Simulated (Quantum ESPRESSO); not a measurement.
# Dipole at the next field: 1T-NbSSe, 1 layer

Method. Quantum ESPRESSO 7.5, LDA, GBRV ultrasoft; sawtooth field along the normal with dipole correction, ions clamped, threshold 1e-9 Ry; cell area 10.237 Å².

```tsv
field (V/Å)	dipole (e Å a cell)
0	−0.02203
0.1	0.00772
0.2	0.03752
```

**Question.** What is the dipole at 0.3 V/Å, and what electrostatic thickness 4πα/A follows from the rows?

**Worked estimate.** The slope is (0.03752 − (−0.02203))/0.2 = 0.2977 e Å²/V, so 4πα/A = 180.95 × 0.2977/10.237 = 5.26 Å. Linear response gives p = −0.02203 + 0.2977 × (0.3) = 0.06729 e Å; a parabola through the three rows gives 0.06737.

**The withheld run.** p = 0.06729 e Å. The line misses by 0.0 % of the induced dipole and the parabola by 0.1 %. The response is linear over this range.

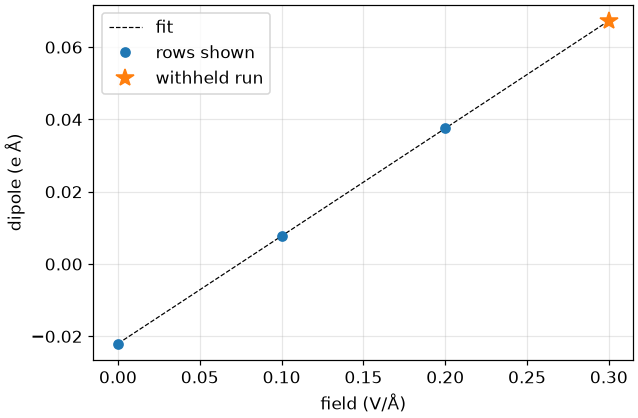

The rows shown, the fit and the withheld run.

Caveats: Electrons alone respond; local and semilocal functionals tend to overscreen.

Wall times in the study that this comes from, which may hold more runs than are used here (Quantum ESPRESSO's pw.x, SCF, LDA, NbSeS, 3 atoms, k-mesh 12×12×1, cutoff 40 Ry): 4 runs, 36 to 41 s each, on 4 MPI ranks of Intel Xeon 6975P-C (Granite Rapids), shared host.

[Logs are printed without paths, hosts, clocks, repeated set-up lines and the standing remarks that a program may print on its own settings, such as how far it seeks lower states.]
